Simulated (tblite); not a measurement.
**Geometry relaxation, with input and output: WO$_{4}$ (charge −3)**

System: WO$_{4}$, charge −3, multiplicity 2.
Method: GFN1-xTB, R-SCC (tblite 0.8.0).

The geometry comes from this level: GFN2-xTB.

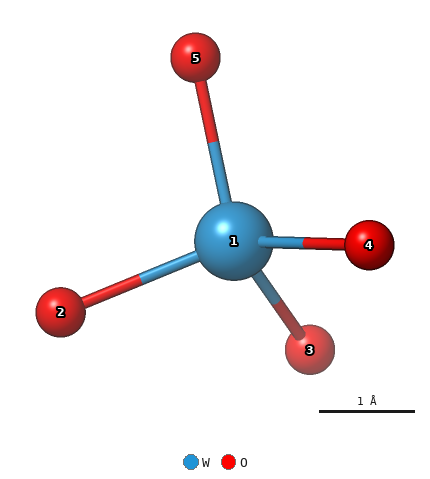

*The starting structure (ball-and-stick view, seen at a tilt; atoms are numbered from 1 in the order of the input). Sticks mark near contacts.*

Bond lengths as drawn: O–W 1.97 to 1.98 Å.

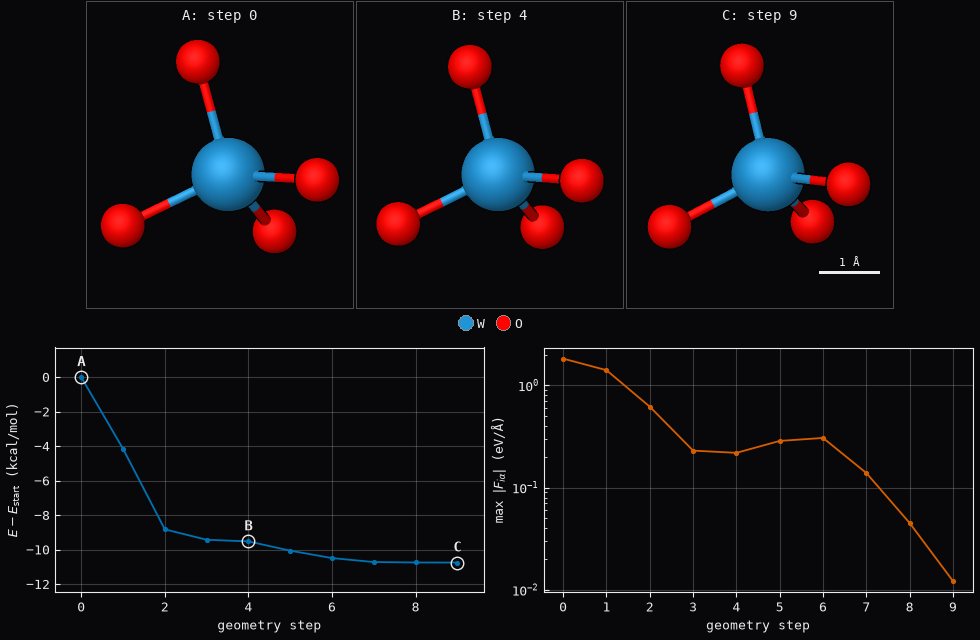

*Frames of the relaxation (ball-and-stick view, seen at a tilt) above the curves, on which the letters mark them (steps are counted from 0).*

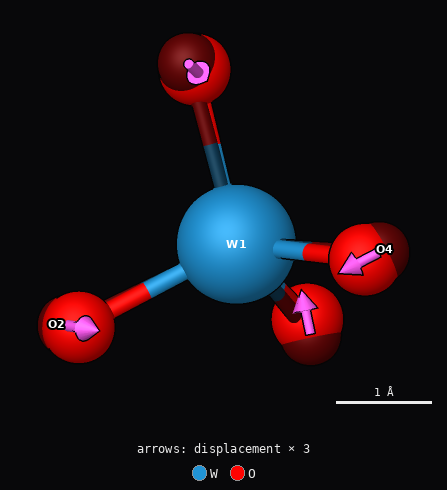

*Start (faint) and end (solid) with the displacements as pink arrows, magnified 3 times (ball-and-stick view, seen at a tilt). The two geometries are laid on each other by the best rigid fit.*

The largest moves after the best rigid fit, 0.17 Å, are those of O2, O3, O4 and O5. W stays in place. Distances before and after: W1–O4 1.978 → 1.888 Å, W1–O2 1.975 → 1.889 Å. Among the angles that change: O2–W1–O4 129.0° → 120.7°, O2–W1–O3 100.6° → 104.3°. Over 9 geometry steps the energy falls by 10.7 kcal/mol. Largest force component: 1.8 eV/Å at the start, 0.012 eV/Å at the end. (Atoms are counted from 1 in the order of the input.)

The input and output of the run follow.

The input (xtb_job.py)
```python
import json
import numpy as np
from ase.io.zmatrix import parse_zmatrix
from tblite.ase import TBLite
from ase.units import kJ, mol as mol_
from ase.units import Debye
from ase.optimize import BFGS

mol = parse_zmatrix("""
W
O 1 1.974549
O 1 1.969993 2 100.56129
O 1 1.978055 3 100.58397 2 133.32114
O 1 1.972939 3 129.39924 2 -113.20926
""")
start = mol.get_positions()

mol.calc = TBLite(method="GFN1-xTB", charge=-3, multiplicity=2, verbosity=0)
opt = BFGS(mol, trajectory="opt.traj", logfile="-")
done = opt.run(fmax=0.05, steps=300)
print("converged:", done, "after", opt.nsteps, "steps")
print(f"Energy: {mol.get_potential_energy() / (kJ / mol_):.6f} kJ/mol")
print(f"Dipole: {np.linalg.norm(mol.get_dipole_moment()) / Debye:.4f} D")
print("Charges:", np.round(mol.get_charges(), 4))
print("Final positions (angstrom):")
for a in mol:
    print(f"{a.symbol:<2} {a.x:12.6f} {a.y:12.6f} {a.z:12.6f}")
print(f"largest displacement {np.linalg.norm(mol.positions - start, axis=1).max():.4f} angstrom")
json.dump(dict(energy=mol.get_potential_energy(), forces=mol.get_forces().tolist(), dipole=mol.get_dipole_moment().tolist(), charges=mol.get_charges().tolist(),
               symbols=mol.get_chemical_symbols(), start=start.tolist(), final=mol.positions.tolist(), success=bool(done)), open("results.json", "w"))
```

Launch command:
```bash
python xtb_job.py
```

Log
```
Step     Time          Energy          fmax
BFGS:    0 17:46:39     -578.702136        1.905453
BFGS:    1 17:46:39     -578.882260        1.486039
BFGS:    2 17:46:39     -579.084737        0.670211
BFGS:    3 17:46:39     -579.110912        0.254435
BFGS:    4 17:46:39     -579.115043        0.241183
BFGS:    5 17:46:39     -579.138350        0.317116
BFGS:    6 17:46:39     -579.156959        0.323286
BFGS:    7 17:46:39     -579.166947        0.151466
BFGS:    8 17:46:39     -579.168054        0.055887
BFGS:    9 17:46:39     -579.168226        0.016336
converged: True after 9 steps
Energy: -55881.239117 kJ/mol
Dipole: 0.0245 D
Charges: [ 0.7456 -0.9364 -0.9369 -0.9358 -0.9364]
Final positions (angstrom):
W      0.002802    -0.001023     0.003669
O      1.886350    -0.056551     0.130727
O     -0.402086     1.840575    -0.130948
O     -1.077043    -0.610284     1.427660
O     -0.402504    -1.178947    -1.417710
largest displacement 0.1685 angstrom
```

Trajectory as extended XYZ (Å, eV, eV/Å), 10 frames, from step=0 to step=9
```
5
Properties=species:S:1:pos:R:3:forces:R:3 step=0 energy=-578.70214
W     0.0000    0.0000    0.0000    0.0032  -0.0327   0.0337
O     1.9746    0.0000    0.0000   -1.8271  -0.1651   0.3863
O    -0.3611    1.9366    0.0000    0.1646  -1.8092  -0.3896
O    -1.2448   -0.6017    1.4146    1.4930   0.4586  -1.0915
O    -0.3611   -1.3412   -1.4012    0.1663   1.5483   1.0611
5
Properties=species:S:1:pos:R:3:forces:R:3 step=1 energy=-578.88226
W     0.0001   -0.0005    0.0005    0.0041  -0.0255   0.0293
O     1.9485   -0.0024    0.0055   -1.4082  -0.1505   0.3498
O    -0.3587    1.9108   -0.0056    0.1030  -1.3932  -0.3508
O    -1.2235   -0.5951    1.3990    1.1966   0.3394  -0.8132
O    -0.3587   -1.3191   -1.3860    0.1045   1.2297   0.7850
5
Properties=species:S:1:pos:R:3:forces:R:3 step=2 energy=-579.08474
W     0.0003   -0.0021    0.0024    0.0243   0.0235   0.0053
O     1.8579   -0.0120    0.0280    0.6192  -0.0844   0.1905
O    -0.3521    1.8211   -0.0281   -0.2000   0.5969  -0.1913
O    -1.1465   -0.5733    1.3467   -0.2391  -0.2480   0.5651
O    -0.3520   -1.2400   -1.3355   -0.2044  -0.2880  -0.5696
5
Properties=species:S:1:pos:R:3:forces:R:3 step=3 energy=-579.11091
W     0.0005   -0.0015    0.0020    0.0079  -0.0015   0.0101
O     1.8829   -0.0109    0.0253   -0.0406  -0.1004   0.2303
O    -0.3555    1.8458   -0.0254   -0.0951  -0.0496  -0.2296
O    -1.1649   -0.5804    1.3633    0.2235  -0.0504   0.1031
O    -0.3555   -1.2592   -1.3518   -0.0957   0.2018  -0.1138
5
Properties=species:S:1:pos:R:3:forces:R:3 step=4 energy=-579.11504
W     0.0006   -0.0016    0.0022    0.0064  -0.0002   0.0066
O     1.8806   -0.0126    0.0292    0.0246  -0.0953   0.2189
O    -0.3568    1.8433   -0.0293   -0.1013   0.0113  -0.2186
O    -1.1601   -0.5807    1.3638    0.1722  -0.0673   0.1441
O    -0.3568   -1.2547   -1.3525   -0.1019   0.1515  -0.1510
5
Properties=species:S:1:pos:R:3:forces:R:3 step=5 energy=-579.13835
W     0.0018   -0.0017    0.0035   -0.0054   0.0073  -0.0182
O     1.8729   -0.0269    0.0622    0.2767  -0.0595   0.1399
O    -0.3700    1.8341   -0.0622   -0.1063   0.2352  -0.1419
O    -1.1270   -0.5874    1.3774   -0.0579  -0.1233   0.2864
O    -0.3701   -1.2243   -1.3674   -0.1070  -0.0597  -0.2661
5
Properties=species:S:1:pos:R:3:forces:R:3 step=6 energy=-579.15696
W     0.0029   -0.0016    0.0045   -0.0171   0.0109  -0.0353
O     1.8736   -0.0435    0.1003    0.3062  -0.0232   0.0602
O    -0.3870    1.8322   -0.1003   -0.0711   0.2476  -0.0642
O    -1.0948   -0.5980    1.4001   -0.1459  -0.1104   0.2665
O    -0.3872   -1.1954   -1.3911   -0.0721  -0.1248  -0.2272
5
Properties=species:S:1:pos:R:3:forces:R:3 step=7 energy=-579.16695
W     0.0036   -0.0013    0.0048   -0.0217   0.0076  -0.0333
O     1.8810   -0.0578    0.1332    0.1389   0.0079  -0.0084
O    -0.4026    1.8365   -0.1333   -0.0087   0.0917   0.0047
O    -1.0715   -0.6093    1.4247   -0.0980  -0.0400   0.1084
O    -0.4030   -1.1744   -1.4160   -0.0105  -0.0672  -0.0713
5
Properties=species:S:1:pos:R:3:forces:R:3 step=8 energy=-579.16805
W     0.0032   -0.0011    0.0042   -0.0168   0.0040  -0.0220
O     1.8847   -0.0578    0.1334    0.0450   0.0073  -0.0079
O    -0.4032    1.8394   -0.1336    0.0055   0.0163   0.0061
O    -1.0736   -0.6105    1.4278   -0.0375  -0.0112   0.0399
O    -0.4036   -1.1762   -1.4184    0.0038  -0.0164  -0.0160
5
Properties=species:S:1:pos:R:3:forces:R:3 step=9 energy=-579.16823
W     0.0028   -0.0010    0.0037   -0.0108   0.0016  -0.0122
O     1.8863   -0.0566    0.1307    0.0019   0.0037  -0.0011
O    -0.4021    1.8406   -0.1310    0.0074  -0.0116   0.0006
O    -1.0770   -0.6103    1.4277   -0.0044   0.0000   0.0117
O    -0.4025   -1.1789   -1.4177    0.0059   0.0063   0.0009
```

Key numbers

| quantity | value |
| --- | --- |
| outcome | converged |
| total energy | −21.284040 hartree |
| largest force | 0.016 eV/Å |
| hardware | 1 thread of Arm Neoverse V1, 24 GiB of memory available, shared host |
| wall time | 0.64 s |
| peak memory | 0.11 GiB |
